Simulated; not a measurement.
Molecular dynamics, with input and output: CH6Sn (part 1 of 4)

System: CH6Sn.
Method: RKS B3LYP-D4/def2-SVP.

It belongs to a series of runs on one base structure; here: dynamics from the highest image of the converged band. Figures and captions count atoms from 1; the log counts them from 0 in places.

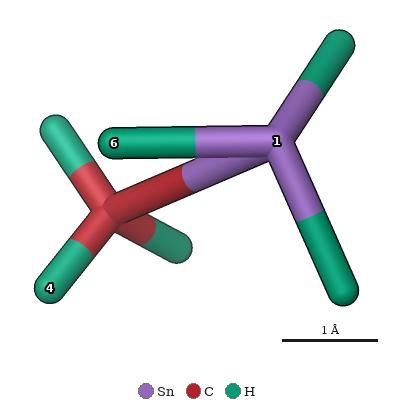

Figure 1. The input geometry (stick view, seen at a tilt; atoms are numbered from 1 in the order of the input). Sticks mark near contacts.

**Input**
```yaml
crystal:
  periodic: [false, false, false]
  atoms:
    - { symbol: Sn, position_ang: [0.315749, 0.030029, -0.510945] }
    - { symbol: C, position_ang: [1.174361, -0.004239, 1.888704] }
    - { symbol: H, position_ang: [0.203942, -0.140715, 2.379188] }
    - { symbol: H, position_ang: [1.845235, -0.850911, 2.072957] }
    - { symbol: H, position_ang: [1.631672, 0.957708, 2.146267] }
    - { symbol: H, position_ang: [1.883105, 0.103601, 0.183299] }
    - { symbol: H, position_ang: [-0.690559, 1.353707, -0.05037] }
    - { symbol: H, position_ang: [-0.505105, -1.449181, -0.1708] }
basis:
  gaussian: { orbitals: def2-SVP }
hamiltonian:
  xc: b3lyp
  dispersion: d4
md:
  timestep: 0.5
  n_steps: 200
  ensemble: nve
  temperature: 300.0
  initial_velocities: maxwell_boltzmann
  seed: 5991
```

Launched with:
```bash
dft run input.yaml --threads 1 --pin off --max-ram 2048MiB --backend cpu --events-out ev --progress --plain --runs-dir out
```

**The program's output**
```
Engine: dft, x86_64-unknown-linux-gnu
Functional definition: B3LYP
  parameter a0 = 0.2
  parameter ax = 0.72
  parameter ac = 0.81
  exchange = (1 - a0 - ax)*slater_x + ax*b88_x + a0*exact_x
  correlation = (1 - ac)*vwn_rpa_c + ac*lyp_c
865 factors; integrals over basis functions are off by at most 3.6e-4 eV
mean field evaluation 1: about -6955.9835 eV, gradient 5.3e1 eV
mean field evaluation 2: about -6937.1449 eV, gradient 8.3e1 eV
mean field evaluation 4: about -6964.3015 eV, gradient 6.5e0 eV
mean field evaluation 8: about -6964.5048 eV, gradient 1.2e-1 eV
mean field -6964.50483781 eV, -255.9408320786 hartree, gradient 7.6e-5 eV, S^2 0.000000; 0 other end points of the search recorded, 0 dependent functions left out
the calculation of the forces begins
reference -6964.50506835 eV, -255.9408405508 hartree; 17, 17 occupied and 53, 53 virtual orbitals, 865 factors
md step     0: t =     0.00 fs  T =   300.0 K  F+E_penalty+E_count = -6964.69734035 eV  E_kin = 0.232668 eV  conserved = -6964.46467235 eV  (24 SCF iters)
these checks for a lower state are left out or cut short: starts, cluster_reference, orbital_swaps, neighbouring_geometries, increment
865 factors; integrals over basis functions are off by at most 3.6e-4 eV
mean field evaluation 16: about -6964.4841 eV, gradient 9.3e-1 eV
mean field -6964.49600571 eV, -255.9405075050 hartree, gradient 1.5e-5 eV, S^2 0.000000; 0 other end points of the search recorded, 0 dependent functions left out
the calculation of the forces begins
reference -6964.49623619 eV, -255.9405159750 hartree; 17, 17 occupied and 53, 53 virtual orbitals, 865 factors
md step     1: t =     0.50 fs  T =   288.9 K  F+E_penalty+E_count = -6964.68864244 eV  E_kin = 0.224038 eV  conserved = -6964.46460489 eV  (28 SCF iters, 3 dispersion substeps)
[... from here on the SCF iterations and repeated set-up lines of each step are left out, up to the last step ...]
md step     2: t =     1.00 fs  T =   258.5 K  F+E_penalty+E_count = -6964.66461057 eV  E_kin = 0.200457 eV  conserved = -6964.46415311 eV  (29 SCF iters, 3 dispersion substeps)
md step     3: t =     1.50 fs  T =   218.2 K  F+E_penalty+E_count = -6964.63266821 eV  E_kin = 0.169225 eV  conserved = -6964.46344282 eV  (29 SCF iters, 3 dispersion substeps)
md step     4: t =     2.00 fs  T =   182.0 K  F+E_penalty+E_count = -6964.60395757 eV  E_kin = 0.141156 eV  conserved = -6964.46280123 eV  (29 SCF iters, 3 dispersion substeps)
md step     5: t =     2.50 fs  T =   162.2 K  F+E_penalty+E_count = -6964.58834910 eV  E_kin = 0.125771 eV  conserved = -6964.46257856 eV  (24 SCF iters, 3 dispersion substeps)
md step     6: t =     3.00 fs  T =   163.0 K  F+E_penalty+E_count = -6964.58926464 eV  E_kin = 0.126382 eV  conserved = -6964.46288251 eV  (24 SCF iters, 3 dispersion substeps)
md step     7: t =     3.50 fs  T =   178.7 K  F+E_penalty+E_count = -6964.60209515 eV  E_kin = 0.138604 eV  conserved = -6964.46349141 eV  (29 SCF iters, 3 dispersion substeps)
md step     8: t =     4.00 fs  T =   197.8 K  F+E_penalty+E_count = -6964.61743203 eV  E_kin = 0.153389 eV  conserved = -6964.46404351 eV  (29 SCF iters, 3 dispersion substeps)
md step     9: t =     4.50 fs  T =   209.1 K  F+E_penalty+E_count = -6964.62645796 eV  E_kin = 0.162165 eV  conserved = -6964.46429279 eV  (29 SCF iters, 3 dispersion substeps)
md step    10: t =     5.00 fs  T =   207.1 K  F+E_penalty+E_count = -6964.62479634 eV  E_kin = 0.160591 eV  conserved = -6964.46420505 eV  (29 SCF iters, 3 dispersion substeps)
md step    11: t =     5.50 fs  T =   192.6 K  F+E_penalty+E_count = -6964.61326316 eV  E_kin = 0.149373 eV  conserved = -6964.46389007 eV  (29 SCF iters, 3 dispersion substeps)
md step    12: t =     6.00 fs  T =   171.3 K  F+E_penalty+E_count = -6964.59635658 eV  E_kin = 0.132863 eV  conserved = -6964.46349390 eV  (29 SCF iters, 3 dispersion substeps)
md step    13: t =     6.50 fs  T =   150.7 K  F+E_penalty+E_count = -6964.58004867 eV  E_kin = 0.116915 eV  conserved = -6964.46313343 eV  (24 SCF iters, 3 dispersion substeps)
md step    14: t =     7.00 fs  T =   138.0 K  F+E_penalty+E_count = -6964.56991857 eV  E_kin = 0.107038 eV  conserved = -6964.46288033 eV  (24 SCF iters, 3 dispersion substeps)
md step    15: t =     7.50 fs  T =   138.2 K  F+E_penalty+E_count = -6964.56994773 eV  E_kin = 0.107178 eV  conserved = -6964.46276946 eV  (24 SCF iters, 3 dispersion substeps)
md step    16: t =     8.00 fs  T =   153.6 K  F+E_penalty+E_count = -6964.58189942 eV  E_kin = 0.119088 eV  conserved = -6964.46281102 eV  (24 SCF iters, 3 dispersion substeps)
md step    17: t =     8.50 fs  T =   183.3 K  F+E_penalty+E_count = -6964.60512019 eV  E_kin = 0.142123 eV  conserved = -6964.46299715 eV  (25 SCF iters, 3 dispersion substeps)
md step    18: t =     9.00 fs  T =   223.5 K  F+E_penalty+E_count = -6964.63667109 eV  E_kin = 0.173371 eV  conserved = -6964.46330039 eV  (28 SCF iters, 3 dispersion substeps)
md step    19: t =     9.50 fs  T =   268.4 K  F+E_penalty+E_count = -6964.67181163 eV  E_kin = 0.208147 eV  conserved = -6964.46366430 eV  (28 SCF iters, 3 dispersion substeps)
md step    20: t =    10.00 fs  T =   310.7 K  F+E_penalty+E_count = -6964.70496678 eV  E_kin = 0.240976 eV  conserved = -6964.46399109 eV  (28 SCF iters, 3 dispersion substeps)
md step    21: t =    10.50 fs  T =   344.5 K  F+E_penalty+E_count = -6964.73132998 eV  E_kin = 0.267190 eV  conserved = -6964.46414026 eV  (28 SCF iters, 3 dispersion substeps)
md step    22: t =    11.00 fs  T =   367.6 K  F+E_penalty+E_count = -6964.74905735 eV  E_kin = 0.285094 eV  conserved = -6964.46396326 eV  (28 SCF iters, 3 dispersion substeps)
md step    23: t =    11.50 fs  T =   384.3 K  F+E_penalty+E_count = -6964.76145606 eV  E_kin = 0.298066 eV  conserved = -6964.46338967 eV  (27 SCF iters, 3 dispersion substeps)
md step    24: t =    12.00 fs  T =   406.6 K  F+E_penalty+E_count = -6964.77783862 eV  E_kin = 0.315306 eV  conserved = -6964.46253312 eV  (28 SCF iters, 3 dispersion substeps)
md step    25: t =    12.50 fs  T =   451.1 K  F+E_penalty+E_count = -6964.81158036 eV  E_kin = 0.349874 eV  conserved = -6964.46170614 eV  (28 SCF iters, 3 dispersion substeps)
md step    26: t =    13.00 fs  T =   534.0 K  F+E_penalty+E_count = -6964.87541940 eV  E_kin = 0.414171 eV  conserved = -6964.46124833 eV  (27 SCF iters, 3 dispersion substeps)
md step    27: t =    13.50 fs  T =   664.7 K  F+E_penalty+E_count = -6964.97676835 eV  E_kin = 0.515490 eV  conserved = -6964.46127862 eV  (25 SCF iters, 3 dispersion substeps)
md step    28: t =    14.00 fs  T =   844.0 K  F+E_penalty+E_count = -6965.11624620 eV  E_kin = 0.654586 eV  conserved = -6964.46165986 eV  (24 SCF iters, 3 dispersion substeps)
md step    29: t =    14.50 fs  T =  1065.9 K  F+E_penalty+E_count = -6965.28888708 eV  E_kin = 0.826661 eV  conserved = -6964.46222598 eV  (26 SCF iters, 3 dispersion substeps)
md step    30: t =    15.00 fs  T =  1319.4 K  F+E_penalty+E_count = -6965.48638148 eV  E_kin = 1.023298 eV  conserved = -6964.46308391 eV  (26 SCF iters, 3 dispersion substeps)
md step    31: t =    15.50 fs  T =  1588.5 K  F+E_penalty+E_count = -6965.69679423 eV  E_kin = 1.231958 eV  conserved = -6964.46483595 eV  (26 SCF iters, 3 dispersion substeps)
md step    32: t =    16.00 fs  T =  1841.8 K  F+E_penalty+E_count = -6965.89694496 eV  E_kin = 1.428434 eV  conserved = -6964.46851076 eV  (27 SCF iters, 3 dispersion substeps)
md step    33: t =    16.50 fs  T =  2016.8 K  F+E_penalty+E_count = -6966.03913241 eV  E_kin = 1.564165 eV  conserved = -6964.47496754 eV  (26 SCF iters, 3 dispersion substeps)
md step    34: t =    17.00 fs  T =  2011.6 K  F+E_penalty+E_count = -6966.04309016 eV  E_kin = 1.560130 eV  conserved = -6964.48296006 eV  (27 SCF iters, 3 dispersion substeps)
md step    35: t =    17.50 fs  T =  1724.8 K  F+E_penalty+E_count = -6965.82324600 eV  E_kin = 1.337717 eV  conserved = -6964.48552943 eV  (26 SCF iters, 3 dispersion substeps)
md step    36: t =    18.00 fs  T =  1192.0 K  F+E_penalty+E_count = -6965.39588841 eV  E_kin = 0.924466 eV  conserved = -6964.47142194 eV  (25 SCF iters, 3 dispersion substeps)
md step    37: t =    18.50 fs  T =   733.7 K  F+E_penalty+E_count = -6965.01578339 eV  E_kin = 0.569039 eV  conserved = -6964.44674471 eV  (27 SCF iters, 3 dispersion substeps)
md step    38: t =    19.00 fs  T =   772.6 K  F+E_penalty+E_count = -6965.04462071 eV  E_kin = 0.599164 eV  conserved = -6964.44545644 eV  (27 SCF iters, 3 dispersion substeps)
md step    39: t =    19.50 fs  T =  1326.8 K  F+E_penalty+E_count = -6965.49937439 eV  E_kin = 1.029028 eV  conserved = -6964.47034592 eV  (26 SCF iters, 3 dispersion substeps)
md step    40: t =    20.00 fs  T =  1974.5 K  F+E_penalty+E_count = -6966.01831840 eV  E_kin = 1.531308 eV  conserved = -6964.48701001 eV  (25 SCF iters, 3 dispersion substeps)
md step    41: t =    20.50 fs  T =  2356.4 K  F+E_penalty+E_count = -6966.31340081 eV  E_kin = 1.827538 eV  conserved = -6964.48586315 eV  (26 SCF iters, 3 dispersion substeps)
md step    42: t =    21.00 fs  T =  2411.1 K  F+E_penalty+E_count = -6966.34767116 eV  E_kin = 1.869991 eV  conserved = -6964.47767973 eV  (26 SCF iters, 3 dispersion substeps)
md step    43: t =    21.50 fs  T =  2243.2 K  F+E_penalty+E_count = -6966.20991013 eV  E_kin = 1.739773 eV  conserved = -6964.47013686 eV  (26 SCF iters, 3 dispersion substeps)
md step    44: t =    22.00 fs  T =  1976.6 K  F+E_penalty+E_count = -6965.99814318 eV  E_kin = 1.533008 eV  conserved = -6964.46513557 eV  (26 SCF iters, 3 dispersion substeps)
md step    45: t =    22.50 fs  T =  1700.9 K  F+E_penalty+E_count = -6965.78161401 eV  E_kin = 1.319167 eV  conserved = -6964.46244743 eV  (26 SCF iters, 3 dispersion substeps)
md step    46: t =    23.00 fs  T =  1466.5 K  F+E_penalty+E_count = -6965.59885557 eV  E_kin = 1.137334 eV  conserved = -6964.46152205 eV  (26 SCF iters, 3 dispersion substeps)
md step    47: t =    23.50 fs  T =  1292.2 K  F+E_penalty+E_count = -6965.46392483 eV  E_kin = 1.002148 eV  conserved = -6964.46177703 eV  (26 SCF iters, 3 dispersion substeps)
md step    48: t =    24.00 fs  T =  1173.4 K  F+E_penalty+E_count = -6965.37257178 eV  E_kin = 0.910063 eV  conserved = -6964.46250915 eV  (28 SCF iters, 3 dispersion substeps)
md step    49: t =    24.50 fs  T =  1094.2 K  F+E_penalty+E_count = -6965.31171505 eV  E_kin = 0.848630 eV  conserved = -6964.46308495 eV  (28 SCF iters, 3 dispersion substeps)
md step    50: t =    25.00 fs  T =  1042.7 K  F+E_penalty+E_count = -6965.27199228 eV  E_kin = 0.808704 eV  conserved = -6964.46328813 eV  (28 SCF iters, 3 dispersion substeps)
md step    51: t =    25.50 fs  T =  1015.2 K  F+E_penalty+E_count = -6965.25043965 eV  E_kin = 0.787311 eV  conserved = -6964.46312859 eV  (27 SCF iters, 3 dispersion substeps)
md step    52: t =    26.00 fs  T =  1014.3 K  F+E_penalty+E_count = -6965.24940731 eV  E_kin = 0.786666 eV  conserved = -6964.46274132 eV  (27 SCF iters, 3 dispersion substeps)
md step    53: t =    26.50 fs  T =  1047.5 K  F+E_penalty+E_count = -6965.27470561 eV  E_kin = 0.812421 eV  conserved = -6964.46228452 eV  (27 SCF iters, 3 dispersion substeps)
md step    54: t =    27.00 fs  T =  1123.6 K  F+E_penalty+E_count = -6965.33332478 eV  E_kin = 0.871439 eV  conserved = -6964.46188589 eV  (27 SCF iters, 3 dispersion substeps)
md step    55: t =    27.50 fs  T =  1250.4 K  F+E_penalty+E_count = -6965.43143201 eV  E_kin = 0.969780 eV  conserved = -6964.46165207 eV  (26 SCF iters, 3 dispersion substeps)
md step    56: t =    28.00 fs  T =  1432.3 K  F+E_penalty+E_count = -6965.57251743 eV  E_kin = 1.110814 eV  conserved = -6964.46170392 eV  (27 SCF iters, 3 dispersion substeps)
md step    57: t =    28.50 fs  T =  1668.0 K  F+E_penalty+E_count = -6965.75580174 eV  E_kin = 1.293655 eV  conserved = -6964.46214717 eV  (27 SCF iters, 3 dispersion substeps)
md step    58: t =    29.00 fs  T =  1951.0 K  F+E_penalty+E_count = -6965.97639870 eV  E_kin = 1.513128 eV  conserved = -6964.46327048 eV  (27 SCF iters, 3 dispersion substeps)
md step    59: t =    29.50 fs  T =  2260.1 K  F+E_penalty+E_count = -6966.21844732 eV  E_kin = 1.752852 eV  conserved = -6964.46559502 eV  (27 SCF iters, 3 dispersion substeps)
md step    60: t =    30.00 fs  T =  2550.8 K  F+E_penalty+E_count = -6966.44789748 eV  E_kin = 1.978304 eV  conserved = -6964.46959343 eV  (27 SCF iters, 3 dispersion substeps)
md step    61: t =    30.50 fs  T =  2751.6 K  F+E_penalty+E_count = -6966.60942655 eV  E_kin = 2.134005 eV  conserved = -6964.47542190 eV  (27 SCF iters, 3 dispersion substeps)
md step    62: t =    31.00 fs  T =  2766.7 K  F+E_penalty+E_count = -6966.62715952 eV  E_kin = 2.145706 eV  conserved = -6964.48145343 eV  (26 SCF iters, 3 dispersion substeps)
md step    63: t =    31.50 fs  T =  2516.6 K  F+E_penalty+E_count = -6966.43387235 eV  E_kin = 1.951738 eV  conserved = -6964.48213461 eV  (27 SCF iters, 3 dispersion substeps)
md step    64: t =    32.00 fs  T =  2040.5 K  F+E_penalty+E_count = -6966.05283092 eV  E_kin = 1.582502 eV  conserved = -6964.47032864 eV  (27 SCF iters, 3 dispersion substeps)
md step    65: t =    32.50 fs  T =  1586.4 K  F+E_penalty+E_count = -6965.68203150 eV  E_kin = 1.230363 eV  conserved = -6964.45166848 eV  (26 SCF iters, 3 dispersion substeps)
md step    66: t =    33.00 fs  T =  1473.1 K  F+E_penalty+E_count = -6965.59104937 eV  E_kin = 1.142449 eV  conserved = -6964.44860031 eV  (27 SCF iters, 3 dispersion substeps)
md step    67: t =    33.50 fs  T =  1752.8 K  F+E_penalty+E_count = -6965.82389142 eV  E_kin = 1.359433 eV  conserved = -6964.46445797 eV  (26 SCF iters, 3 dispersion substeps)
md step    68: t =    34.00 fs  T =  2163.4 K  F+E_penalty+E_count = -6966.15561118 eV  E_kin = 1.677882 eV  conserved = -6964.47772965 eV  (26 SCF iters, 3 dispersion substeps)
md step    69: t =    34.50 fs  T =  2439.5 K  F+E_penalty+E_count = -6966.37136098 eV  E_kin = 1.891983 eV  conserved = -6964.47937770 eV  (25 SCF iters, 3 dispersion substeps)
md step    70: t =    35.00 fs  T =  2499.8 K  F+E_penalty+E_count = -6966.41380543 eV  E_kin = 1.938727 eV  conserved = -6964.47507794 eV  (26 SCF iters, 3 dispersion substeps)
md step    71: t =    35.50 fs  T =  2389.5 K  F+E_penalty+E_count = -6966.32355066 eV  E_kin = 1.853208 eV  conserved = -6964.47034300 eV  (26 SCF iters, 3 dispersion substeps)
md step    72: t =    36.00 fs  T =  2183.1 K  F+E_penalty+E_count = -6966.16004071 eV  E_kin = 1.693127 eV  conserved = -6964.46691385 eV  (26 SCF iters, 3 dispersion substeps)
md step    73: t =    36.50 fs  T =  1941.9 K  F+E_penalty+E_count = -6965.97076292 eV  E_kin = 1.506027 eV  conserved = -6964.46473547 eV  (26 SCF iters, 3 dispersion substeps)
md step    74: t =    37.00 fs  T =  1708.3 K  F+E_penalty+E_count = -6965.78834851 eV  E_kin = 1.324890 eV  conserved = -6964.46345820 eV  (26 SCF iters, 3 dispersion substeps)
md step    75: t =    37.50 fs  T =  1506.5 K  F+E_penalty+E_count = -6965.63112645 eV  E_kin = 1.168414 eV  conserved = -6964.46271238 eV  (25 SCF iters, 3 dispersion substeps)
md step    76: t =    38.00 fs  T =  1347.8 K  F+E_penalty+E_count = -6965.50743629 eV  E_kin = 1.045295 eV  conserved = -6964.46214156 eV  (28 SCF iters, 3 dispersion substeps)
md step    77: t =    38.50 fs  T =  1242.5 K  F+E_penalty+E_count = -6965.42532418 eV  E_kin = 0.963642 eV  conserved = -6964.46168196 eV  (28 SCF iters, 3 dispersion substeps)
md step    78: t =    39.00 fs  T =  1201.1 K  F+E_penalty+E_count = -6965.39285807 eV  E_kin = 0.931488 eV  conserved = -6964.46136963 eV  (28 SCF iters, 3 dispersion substeps)
md step    79: t =    39.50 fs  T =  1230.4 K  F+E_penalty+E_count = -6965.41551234 eV  E_kin = 0.954281 eV  conserved = -6964.46123179 eV  (28 SCF iters, 3 dispersion substeps)
md step    80: t =    40.00 fs  T =  1333.1 K  F+E_penalty+E_count = -6965.49524514 eV  E_kin = 1.033929 eV  conserved = -6964.46131616 eV  (28 SCF iters, 3 dispersion substeps)
md step    81: t =    40.50 fs  T =  1507.0 K  F+E_penalty+E_count = -6965.63045664 eV  E_kin = 1.168777 eV  conserved = -6964.46168014 eV  (28 SCF iters, 3 dispersion substeps)
md step    82: t =    41.00 fs  T =  1745.6 K  F+E_penalty+E_count = -6965.81638415 eV  E_kin = 1.353836 eV  conserved = -6964.46254781 eV  (27 SCF iters, 3 dispersion substeps)
md step    83: t =    41.50 fs  T =  2034.4 K  F+E_penalty+E_count = -6966.04207161 eV  E_kin = 1.577769 eV  conserved = -6964.46430242 eV  (27 SCF iters, 3 dispersion substeps)
md step    84: t =    42.00 fs  T =  2339.8 K  F+E_penalty+E_count = -6966.28216485 eV  E_kin = 1.814681 eV  conserved = -6964.46748352 eV  (27 SCF iters, 3 dispersion substeps)
md step    85: t =    42.50 fs  T =  2600.5 K  F+E_penalty+E_count = -6966.48938144 eV  E_kin = 2.016846 eV  conserved = -6964.47253592 eV  (27 SCF iters, 3 dispersion substeps)
md step    86: t =    43.00 fs  T =  2725.7 K  F+E_penalty+E_count = -6966.59319092 eV  E_kin = 2.113975 eV  conserved = -6964.47921569 eV  (27 SCF iters, 3 dispersion substeps)
md step    87: t =    43.50 fs  T =  2610.7 K  F+E_penalty+E_count = -6966.50932318 eV  E_kin = 2.024763 eV  conserved = -6964.48455973 eV  (27 SCF iters, 3 dispersion substeps)
md step    88: t =    44.00 fs  T =  2204.5 K  F+E_penalty+E_count = -6966.19058432 eV  E_kin = 1.709716 eV  conserved = -6964.48086784 eV  (26 SCF iters, 3 dispersion substeps)
md step    89: t =    44.50 fs  T =  1641.5 K  F+E_penalty+E_count = -6965.73560494 eV  E_kin = 1.273064 eV  conserved = -6964.46254144 eV  (26 SCF iters, 3 dispersion substeps)
md step    90: t =    45.00 fs  T =  1280.3 K  F+E_penalty+E_count = -6965.43811271 eV  E_kin = 0.992944 eV  conserved = -6964.44516874 eV  (28 SCF iters, 3 dispersion substeps)
md step    91: t =    45.50 fs  T =  1410.7 K  F+E_penalty+E_count = -6965.54708252 eV  E_kin = 1.094090 eV  conserved = -6964.45299235 eV  (27 SCF iters, 3 dispersion substeps)
md step    92: t =    46.00 fs  T =  1906.5 K  F+E_penalty+E_count = -6965.95270444 eV  E_kin = 1.478588 eV  conserved = -6964.47411616 eV  (26 SCF iters, 3 dispersion substeps)
md step    93: t =    46.50 fs  T =  2389.4 K  F+E_penalty+E_count = -6966.33713106 eV  E_kin = 1.853161 eV  conserved = -6964.48397049 eV  (27 SCF iters, 3 dispersion substeps)
md step    94: t =    47.00 fs  T =  2622.6 K  F+E_penalty+E_count = -6966.51522366 eV  E_kin = 2.033955 eV  conserved = -6964.48126909 eV  (25 SCF iters, 3 dispersion substeps)
md step    95: t =    47.50 fs  T =  2596.3 K  F+E_penalty+E_count = -6966.48828299 eV  E_kin = 2.013566 eV  conserved = -6964.47471689 eV  (27 SCF iters, 3 dispersion substeps)
md step    96: t =    48.00 fs  T =  2402.4 K  F+E_penalty+E_count = -6966.33244365 eV  E_kin = 1.863183 eV  conserved = -6964.46926086 eV  (26 SCF iters, 3 dispersion substeps)
md step    97: t =    48.50 fs  T =  2133.9 K  F+E_penalty+E_count = -6966.12083403 eV  E_kin = 1.654978 eV  conserved = -6964.46585609 eV  (27 SCF iters, 3 dispersion substeps)
md step    98: t =    49.00 fs  T =  1855.1 K  F+E_penalty+E_count = -6965.90273756 eV  E_kin = 1.438725 eV  conserved = -6964.46401255 eV  (28 SCF iters, 3 dispersion substeps)
md step    99: t =    49.50 fs  T =  1602.2 K  F+E_penalty+E_count = -6965.70565632 eV  E_kin = 1.242615 eV  conserved = -6964.46304119 eV  (27 SCF iters, 3 dispersion substeps)
md step   100: t =    50.00 fs  T =  1392.5 K  F+E_penalty+E_count = -6965.54239031 eV  E_kin = 1.080005 eV  conserved = -6964.46238561 eV  (27 SCF iters, 3 dispersion substeps)
```

A run of the B3LYP-D4/def2-SVP dynamics calculation behind this (8 atoms in its input) needed 4.5 min of wall time on one thread of AMD EPYC 9R45 (Zen 5), with a peak memory of 0.15 GiB. The host was shared, so the time is rough. The program was a development build.
